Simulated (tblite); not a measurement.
Run report: C$_{2}$H$_{10}$O$_{2}$Si$_{3}$, geometry relaxation (part 1 of 4)

The run: geometry relaxation of C$_{2}$H$_{10}$O$_{2}$Si$_{3}$. Method and program: GFN2-xTB geometry optimisation, gas phase (tblite 0.8.0).

It belongs to a series of runs on one base structure; here: H on Si replaced by COCH3.

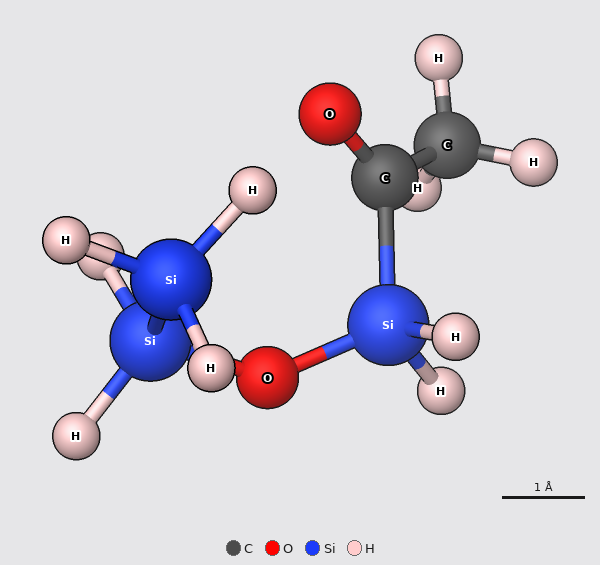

The input geometry (ball-and-stick view, seen at a tilt). Bond lengths as drawn: C–C 1.49 Å, C–H 1.09 to 1.10 Å, C–O 1.25 Å, C–Si 1.90 Å, H–Si 1.48 to 1.49 Å, O–Si 1.66 Å and Si–Si 2.32 Å.

Input
```
{"job": {"kind": "relax", "xc": "GFN2-xTB", "basis": "xTB"}, "charge": 0, "multiplicity": 1}
C     -3.151500    -0.471600     0.283100
C     -1.679400    -0.351100     0.439700
O     -0.973000    -1.174900     1.051000
Si    -0.801900     1.146800    -0.325800
O      0.543800     0.766000    -1.215900
Si     1.811700    -0.302800    -1.172600
Si     3.032700    -0.131800     0.791000
H     -3.506000    -1.367100     0.795700
H     -3.652700     0.392200     0.733600
H     -3.421300    -0.546100    -0.771600
H     -1.748800     1.881700    -1.193300
H     -0.386000     2.092700     0.742400
H      1.279500    -1.674100    -1.354200
H      2.706900    -0.017500    -2.331700
H      2.158900    -0.282600     1.993000
H      3.667900     1.208800     0.897200
H      4.112100    -1.156700     0.847000
```

The first line tells a small driver script what to run in tblite; the rest is the geometry in Å.

Launched with:
```bash
OMP_NUM_THREADS=1 python <driver script> task.json out
```

Log
```
step      E/eV     max force
  0    -619.48334    2.343
  1    -619.55190    2.660
  2    -619.61817    0.532
  3    -619.64689    0.434
  4    -619.67234    0.462
  5    -619.68663    0.346
  6    -619.70402    0.302
  7    -619.71956    0.429
  8    -619.73705    0.385
  9    -619.74931    0.298
 10    -619.75711    0.168
 11    -619.76038    0.107
 12    -619.76208    0.114
 13    -619.76414    0.139
 14    -619.76620    0.120
 15    -619.76791    0.110
 16    -619.76889    0.073
 17    -619.76941    0.052
 18    -619.76976    0.058
 19    -619.77016    0.062
 20    -619.77074    0.069
 21    -619.77154    0.081
 22    -619.77244    0.087
 23    -619.77306    0.053
 24    -619.77337    0.038
 25    -619.77362    0.038
 26    -619.77398    0.059
 27    -619.77449    0.083
 28    -619.77505    0.079
 29    -619.77550    0.053
 30    -619.77590    0.045
 31    -619.77641    0.062
 32    -619.77712    0.072
 33    -619.77793    0.075
 34    -619.77869    0.062
 35    -619.77953    0.090
 36    -619.78085    0.133
 37    -619.78293    0.154
 38    -619.78517    0.122
 39    -619.78680    0.077
 40    -619.78781    0.078
 41    -619.78867    0.093
 42    -619.78995    0.126
 43    -619.79168    0.112
 44    -619.79340    0.054
 45    -619.79391    0.087
 46    -619.79431    0.068
 47    -619.79507    0.086
 48    -619.79608    0.095
 49    -619.79687    0.110
 50    -619.79739    0.086
 51    -619.79779    0.044
 52    -619.79817    0.048
 53    -619.79853    0.070
 54    -619.79887    0.077
 55    -619.79928    0.076
 56    -619.79987    0.064
 57    -619.80061    0.055
 58    -619.80124    0.066
 59    -619.80167    0.055
 60    -619.80202    0.056
 61    -619.80243    0.056
 62    -619.80302    0.066
 63    -619.80351    0.058
 64    -619.80391    0.057
 65    -619.80432    0.061
 66    -619.80492    0.064
 67    -619.80585    0.099
 68    -619.80702    0.110
 69    -619.80812    0.088
 70    -619.80900    0.069
 71    -619.80971    0.067
 72    -619.81038    0.066
 73    -619.81117    0.093
 74    -619.81216    0.079
 75    -619.81332    0.142
 76    -619.81454    0.087
 77    -619.81655    0.082
 78    -619.82008    0.074
 79    -619.82133    0.071
 80    -619.82228    0.085
 81    -619.82324    0.083
 82    -619.82476    0.084
 83    -619.82616    0.087
 84    -619.82729    0.084
 85    -619.82822    0.095
 86    -619.82946    0.091
 87    -619.83130    0.099
 88    -619.83345    0.110
 89    -619.83392    0.124
 90    -619.83591    0.056
 91    -619.83647    0.052
 92    -619.83720    0.051
 93    -619.83757    0.053
 94    -619.83848    0.053
 95    -619.83916    0.064
 96    -619.83966    0.044
 97    -619.83991    0.031
 98    -619.84004    0.022
 99    -619.84012    0.025
100    -619.84023    0.029
101    -619.84037    0.025
102    -619.84051    0.028
103    -619.84062    0.029
104    -619.84071    0.029
105    -619.84081    0.024
106    -619.84093    0.026
107    -619.84105    0.025
108    -619.84114    0.020
109    -619.84121    0.020
110    -619.84129    0.022
111    -619.84141    0.031
112    -619.84160    0.038
113    -619.84183    0.034
114    -619.84201    0.023
115    -619.84212    0.024
116    -619.84222    0.027
117    -619.84239    0.038
118    -619.84270    0.047
119    -619.84316    0.045
120    -619.84361    0.036
121    -619.84389    0.028
122    -619.84402    0.023
123    -619.84411    0.023
124    -619.84421    0.025
125    -619.84431    0.022
126    -619.84441    0.021
127    -619.84450    0.027
128    -619.84458    0.024
129    -619.84462    0.014
130    -619.84465    0.012
131    -619.84467    0.011
132    -619.84469    0.017
133    -619.84473    0.020
134    -619.84477    0.017
135    -619.84481    0.017
136    -619.84483    0.009
```

Trajectory as extended XYZ (Å, eV, eV/Å), 47 of the 137 frames kept, from step=0 to step=136
```
17
Properties=species:S:1:pos:R:3:forces:R:3 step=0 energy=-619.48334
C    -3.1515   -0.4716    0.2831   -0.4590  -0.4390   0.4330
C    -1.6794   -0.3511    0.4397    1.7210  -1.3360   0.8630
O    -0.9730   -1.1749    1.0510   -1.4900   1.2410  -1.0050
Si   -0.8019    1.1468   -0.3258    0.9130   1.0440  -0.6810
O     0.5438    0.7660   -1.2159   -0.7680  -0.1640   0.6960
Si    1.8117   -0.3028   -1.1726    0.4310  -0.3020   0.0910
Si    3.0327   -0.1318    0.7910   -0.3000   0.0890   0.1700
H    -3.5060   -1.3671    0.7957   -0.0560  -0.0450  -0.0190
H    -3.6527    0.3922    0.7336    0.2000  -0.0610  -0.2680
H    -3.4213   -0.5461   -0.7716    0.1040   0.1930   0.1140
H    -1.7488    1.8817   -1.1933    0.2730  -0.3110  -0.0500
H    -0.3860    2.0927    0.7424   -0.0100  -0.3980  -0.1880
H     1.2795   -1.6741   -1.3542   -0.0680   0.3240  -0.0910
H     2.7069   -0.0175   -2.3317   -0.5620   0.1240   0.1260
H     2.1589   -0.2826    1.9930    0.3900   0.0270  -0.2900
H     3.6679    1.2088    0.8972   -0.0300  -0.2950   0.0760
H     4.1121   -1.1567    0.8470   -0.2900   0.3090   0.0230
17
Properties=species:S:1:pos:R:3:forces:R:3 step=3 energy=-619.64689
C    -3.1563   -0.4836    0.2942    0.1810  -0.0200   0.0140
C    -1.6551   -0.3521    0.4359    0.1530  -0.1420   0.0880
O    -0.9940   -1.1728    1.0446   -0.2220   0.2270  -0.2450
Si   -0.7782    1.1849   -0.3454   -0.0250   0.0210   0.0260
O     0.5300    0.7482   -1.1922    0.2060  -0.3590   0.1290
Si    1.8239   -0.3115   -1.1661    0.0020  -0.0450   0.1620
Si    3.0210   -0.1273    0.7964   -0.0710   0.0530  -0.0520
H    -3.5120   -1.3760    0.7990   -0.0280  -0.1000   0.0510
H    -3.6439    0.3907    0.7231    0.0910   0.0200  -0.0690
H    -3.4156   -0.5378   -0.7635    0.0600   0.0680   0.0770
H    -1.7376    1.8692   -1.1998    0.0550  -0.0560  -0.2860
H    -0.3838    2.0779    0.7375    0.1300  -0.0230   0.1080
H     1.2750   -1.6600   -1.3593   -0.1080   0.1150  -0.0960
H     2.6797   -0.0098   -2.3282   -0.3740   0.1750  -0.0510
H     2.1751   -0.2818    1.9831    0.1020  -0.0090   0.0530
H     3.6670    1.1955    0.9012    0.0230  -0.1060   0.0740
H     4.0977   -1.1417    0.8482   -0.1760   0.1820   0.0180
17
Properties=species:S:1:pos:R:3:forces:R:3 step=6 energy=-619.70402
C    -3.1427   -0.4906    0.3010   -0.1250   0.0500  -0.0400
C    -1.6486   -0.3443    0.4268   -0.1060  -0.0070   0.0410
O    -1.0019   -1.1710    1.0300    0.2980  -0.0460  -0.0080
Si   -0.7689    1.1994   -0.3522   -0.1180  -0.1720   0.1090
O     0.5392    0.6996   -1.1589   -0.1620   0.1210   0.0820
Si    1.8319   -0.3255   -1.1453   -0.0430  -0.0990  -0.1150
Si    3.0060   -0.1173    0.7942    0.0050   0.0360   0.1280
H    -3.5138   -1.3876    0.8046    0.1430   0.1520  -0.0600
H    -3.6261    0.3923    0.7108    0.0090   0.0490   0.0890
H    -3.4044   -0.5265   -0.7521    0.0020  -0.0560  -0.1150
H    -1.7213    1.8547   -1.2450    0.1650  -0.0530  -0.1700
H    -0.3635    2.0684    0.7500    0.0720  -0.0020  -0.0010
H     1.2564   -1.6429   -1.3758   -0.0930  -0.1710  -0.0680
H     2.6139    0.0206   -2.3356   -0.1650   0.1580  -0.1160
H     2.1939   -0.2829    1.9908   -0.0640  -0.0030   0.1830
H     3.6718    1.1796    0.9141    0.0750   0.1450   0.0530
H     4.0711   -1.1138    0.8513    0.1060  -0.1030   0.0090
17
Properties=species:S:1:pos:R:3:forces:R:3 step=9 energy=-619.74931
C    -3.1412   -0.4863    0.2987    0.0490   0.0330  -0.0160
C    -1.6517   -0.3466    0.4313    0.0780   0.1270  -0.0830
O    -0.9723   -1.1669    1.0069    0.0650  -0.1670   0.0630
Si   -0.7809    1.1865   -0.3398   -0.0100   0.2860  -0.0070
O     0.5298    0.6698   -1.1182   -0.0680   0.0860  -0.0010
Si    1.8269   -0.3499   -1.1417   -0.1580   0.0580  -0.0800
Si    2.9952   -0.1038    0.8100    0.0380  -0.0460   0.1260
H    -3.4967   -1.3792    0.8029   -0.0760  -0.0510   0.0330
H    -3.6095    0.4019    0.7137   -0.0520   0.0210   0.0480
H    -3.3939   -0.5249   -0.7584   -0.0070  -0.0290  -0.0200
H    -1.6796    1.8327   -1.3132    0.2430  -0.1310   0.1120
H    -0.3345    2.0599    0.7616   -0.1100  -0.1100  -0.1780
H     1.2251   -1.6549   -1.4021    0.0230  -0.1320  -0.0250
H     2.5266    0.0739   -2.3614   -0.0730   0.0450  -0.0220
H     2.2005   -0.2837    2.0277    0.0020   0.0460   0.0110
H     3.6867    1.1871    0.9346   -0.0370   0.0540   0.0190
H     4.0625   -1.1036    0.8560    0.0920  -0.0900   0.0190
17
Properties=species:S:1:pos:R:3:forces:R:3 step=12 energy=-619.76208
C    -3.1372   -0.4833    0.2983    0.0330  -0.0090   0.0300
C    -1.6436   -0.3438    0.4310    0.0190  -0.0270   0.0190
O    -0.9642   -1.1720    1.0003   -0.0470   0.0140  -0.0580
Si   -0.7832    1.1975   -0.3362    0.0440  -0.0630   0.0070
O     0.5224    0.6711   -1.1099    0.0310   0.0440  -0.0650
Si    1.8136   -0.3523   -1.1446   -0.0160  -0.0040   0.0510
Si    2.9963   -0.1054    0.8199    0.0120  -0.0530  -0.0650
H    -3.4970   -1.3779    0.8034   -0.0170   0.0210  -0.0090
H    -3.6090    0.4043    0.7177    0.0020  -0.0410  -0.0140
H    -3.3915   -0.5270   -0.7604    0.0180   0.0020   0.0540
H    -1.6522    1.8195   -1.3252    0.0170   0.0260  -0.0570
H    -0.3354    2.0538    0.7543   -0.0370   0.0950   0.0520
H     1.2203   -1.6681   -1.4105    0.0580   0.0000   0.0010
H     2.4979    0.0911   -2.3695   -0.0750   0.0080   0.0270
H     2.2015   -0.2798    2.0394    0.0170   0.0380  -0.0060
H     3.6862    1.1929    0.9414   -0.0750  -0.0340   0.0080
H     4.0680   -1.1085    0.8592    0.0180  -0.0170   0.0240
17
Properties=species:S:1:pos:R:3:forces:R:3 step=15 energy=-619.76791
C    -3.1301   -0.4832    0.3030   -0.0800   0.0000   0.0010
C    -1.6382   -0.3425    0.4305   -0.0660  -0.0290   0.0120
O    -0.9640   -1.1790    0.9905    0.0980  -0.0500  -0.0010
Si   -0.7775    1.1993   -0.3340   -0.0230  -0.0020   0.0030
O     0.5241    0.6797   -1.1168    0.0130   0.0210  -0.0020
Si    1.8037   -0.3539   -1.1389    0.0710  -0.0340  -0.0260
Si    2.9985   -0.1161    0.8163   -0.0240  -0.0110   0.0250
H    -3.5010   -1.3756    0.8035    0.0520  -0.0050   0.0200
H    -3.6090    0.3998    0.7181    0.0000   0.0460   0.0250
H    -3.3869   -0.5275   -0.7529    0.0150   0.0040  -0.0420
H    -1.6320    1.8155   -1.3390   -0.0130   0.0300  -0.0350
H    -0.3446    2.0655    0.7569   -0.0290   0.0590   0.0280
H     1.2286   -1.6755   -1.4144    0.0180   0.0080   0.0210
H     2.4691    0.1012   -2.3685   -0.0180  -0.0030   0.0130
H     2.2061   -0.2706    2.0426    0.0220   0.0010  -0.0310
H     3.6718    1.1894    0.9460   -0.0360  -0.0280  -0.0200
H     4.0744   -1.1145    0.8654   -0.0010  -0.0050   0.0100
17
Properties=species:S:1:pos:R:3:forces:R:3 step=18 energy=-619.76976
C    -3.1330   -0.4829    0.3046    0.0220   0.0020   0.0070
C    -1.6392   -0.3457    0.4322    0.0310   0.0070  -0.0100
O    -0.9583   -1.1832    0.9851   -0.0160   0.0030  -0.0380
Si   -0.7775    1.1996   -0.3330   -0.0050   0.0180  -0.0060
O     0.5262    0.6838   -1.1182    0.0070  -0.0180   0.0550
Si    1.8050   -0.3558   -1.1388   -0.0110   0.0180  -0.0010
Si    2.9979   -0.1210    0.8165    0.0000  -0.0110  -0.0040
H    -3.4984   -1.3761    0.8058    0.0050  -0.0150   0.0190
H    -3.6092    0.4023    0.7205    0.0080   0.0060   0.0040
H    -3.3843   -0.5274   -0.7537    0.0040   0.0050   0.0070
H    -1.6268    1.8168   -1.3455    0.0040   0.0040   0.0070
H    -0.3512    2.0742    0.7591   -0.0430   0.0040  -0.0260
H     1.2329   -1.6777   -1.4134    0.0020  -0.0060   0.0180
H     2.4600    0.1041   -2.3681    0.0240   0.0040  -0.0300
H     2.2085   -0.2681    2.0419   -0.0140  -0.0200   0.0140
H     3.6639    1.1862    0.9452   -0.0090  -0.0010  -0.0230
H     4.0763   -1.1171    0.8684   -0.0080  -0.0010   0.0090
17
Properties=species:S:1:pos:R:3:forces:R:3 step=21 energy=-619.77154
C    -3.1327   -0.4824    0.3082    0.0600   0.0020   0.0140
C    -1.6363   -0.3463    0.4302   -0.0040   0.0180  -0.0240
O    -0.9528   -1.1894    0.9714   -0.0270   0.0240  -0.0430
Si   -0.7794    1.2045   -0.3338   -0.0130  -0.0490   0.0080
O     0.5299    0.6840   -1.1056   -0.0010   0.0080   0.0270
Si    1.8070   -0.3550   -1.1403    0.0020  -0.0120  -0.0090
Si    2.9958   -0.1284    0.8168   -0.0080   0.0070  -0.0130
H    -3.4929   -1.3791    0.8126    0.0050   0.0720  -0.0360
H    -3.6069    0.4065    0.7240    0.0270  -0.0720  -0.0190
H    -3.3803   -0.5260   -0.7530   -0.0110  -0.0090   0.0800
H    -1.6216    1.8200   -1.3512   -0.0160   0.0040  -0.0160
H    -0.3690    2.0855    0.7559   -0.0190   0.0280   0.0080
H     1.2381   -1.6803   -1.4073   -0.0010   0.0070   0.0010
H     2.4564    0.1072   -2.3741    0.0050  -0.0080   0.0030
H     2.2083   -0.2710    2.0430   -0.0250  -0.0270   0.0220
H     3.6534    1.1820    0.9380    0.0160   0.0230  -0.0100
H     4.0762   -1.1198    0.8737    0.0090  -0.0170   0.0070
17
Properties=species:S:1:pos:R:3:forces:R:3 step=24 energy=-619.77337
C    -3.1263   -0.4811    0.3134   -0.0040   0.0050  -0.0050
C    -1.6329   -0.3451    0.4250    0.0060  -0.0050  -0.0120
O    -0.9472   -1.1953    0.9505    0.0360  -0.0090  -0.0100
Si   -0.7833    1.2071   -0.3339    0.0060   0.0190  -0.0080
O     0.5345    0.6850   -1.0878    0.0120   0.0160  -0.0130
Si    1.8089   -0.3554   -1.1428    0.0090  -0.0140   0.0120
Si    2.9928   -0.1360    0.8173    0.0060   0.0170   0.0190
H    -3.4861   -1.3759    0.8174   -0.0020   0.0130  -0.0010
H    -3.6016    0.4051    0.7273    0.0010   0.0010   0.0180
H    -3.3774   -0.5257   -0.7448   -0.0320  -0.0150   0.0010
H    -1.6158    1.8229   -1.3604   -0.0160  -0.0170  -0.0090
H    -0.3923    2.1014    0.7527   -0.0110   0.0150   0.0090
H     1.2435   -1.6834   -1.4012   -0.0130   0.0050  -0.0220
H     2.4505    0.1109   -2.3808   -0.0100  -0.0180   0.0270
H     2.2057   -0.2774    2.0467   -0.0040  -0.0210  -0.0170
H     3.6430    1.1796    0.9290    0.0210   0.0090   0.0060
H     4.0769   -1.1247    0.8809   -0.0060   0.0000   0.0030
17
Properties=species:S:1:pos:R:3:forces:R:3 step=27 energy=-619.77449
C    -3.1227   -0.4796    0.3148   -0.0160  -0.0090   0.0010
C    -1.6292   -0.3455    0.4199    0.0380  -0.0070  -0.0050
O    -0.9392   -1.1975    0.9382   -0.0070   0.0120  -0.0260
Si   -0.7837    1.2105   -0.3355    0.0230   0.0250  -0.0130
O     0.5390    0.6886   -1.0820    0.0140   0.0110  -0.0010
Si    1.8106   -0.3583   -1.1406   -0.0410   0.0230   0.0460
Si    2.9932   -0.1350    0.8207    0.0240  -0.0060  -0.0130
H    -3.4837   -1.3711    0.8190   -0.0050  -0.0660   0.0500
H    -3.5982    0.4037    0.7320    0.0060   0.0490   0.0170
H    -3.3836   -0.5289   -0.7399   -0.0130   0.0100  -0.0380
H    -1.6179    1.8203   -1.3661    0.0010  -0.0230   0.0050
H    -0.4039    2.1107    0.7531   -0.0150  -0.0110  -0.0230
H     1.2418   -1.6832   -1.4036   -0.0170  -0.0030  -0.0150
H     2.4474    0.1082   -2.3782    0.0150  -0.0060  -0.0050
H     2.2026   -0.2857    2.0457   -0.0050  -0.0030  -0.0010
H     3.6447    1.1814    0.9268    0.0070  -0.0100   0.0190
H     4.0757   -1.1267    0.8843   -0.0080   0.0140   0.0020
```

A run of the GFN2-xTB geometry optimisation behind this (17 atoms in its input) took 0.94 s (wall time) on one thread of Arm Neoverse V2, with a peak memory of 0.18 GiB. The host was shared with other jobs.
